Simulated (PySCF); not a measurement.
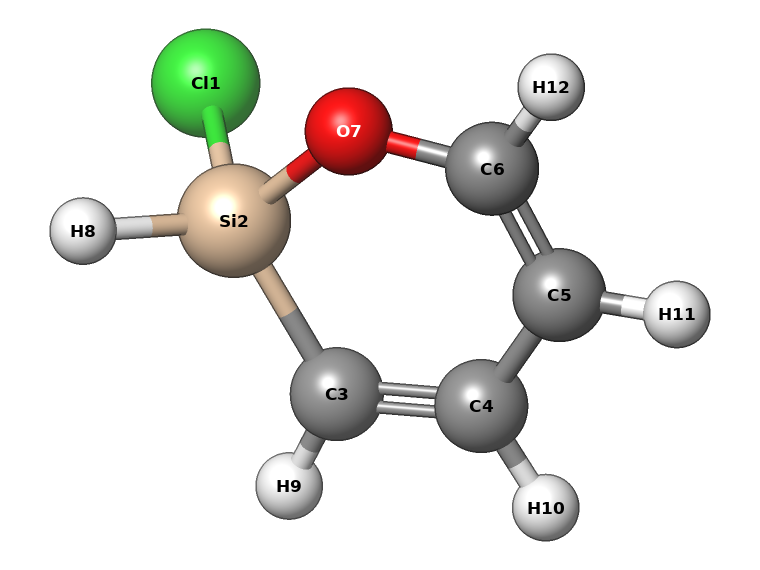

The geometry was computed by an optimisation with PBE0-D3(BJ)/def2-SVP. No frequency run is at hand to confirm it as a minimum. Level of theory: delta-SCF UKS SCAN, def2-TZVP on the ionised atom, pcseg-1 elsewhere, spin-free X2C (PySCF 2.14.0).

Give the core-electron binding energies (to vacuum; p and d levels without spin–orbit splitting) of Cl1 1s, Cl1 2p, Si2 1s, Si2 2p, C3 1s, C4 1s, C5 1s, C6 1s, O7 1s.

```tsv
atom	level	binding energy (eV)
Cl1	1s	2832.5
Cl1	2p	206.8
Si2	1s	1852.0
Si2	2p	108.5
C3	1s	290.3
C4	1s	291.5
C5	1s	290.9
C6	1s	292.6
O7	1s	539.7
```

Cost: the PySCF run behind this (12 atoms in its input) needed 76 s on one thread of Arm Neoverse V2, with a peak memory of 0.53 GiB. The host was shared with other jobs, which can slow a run.
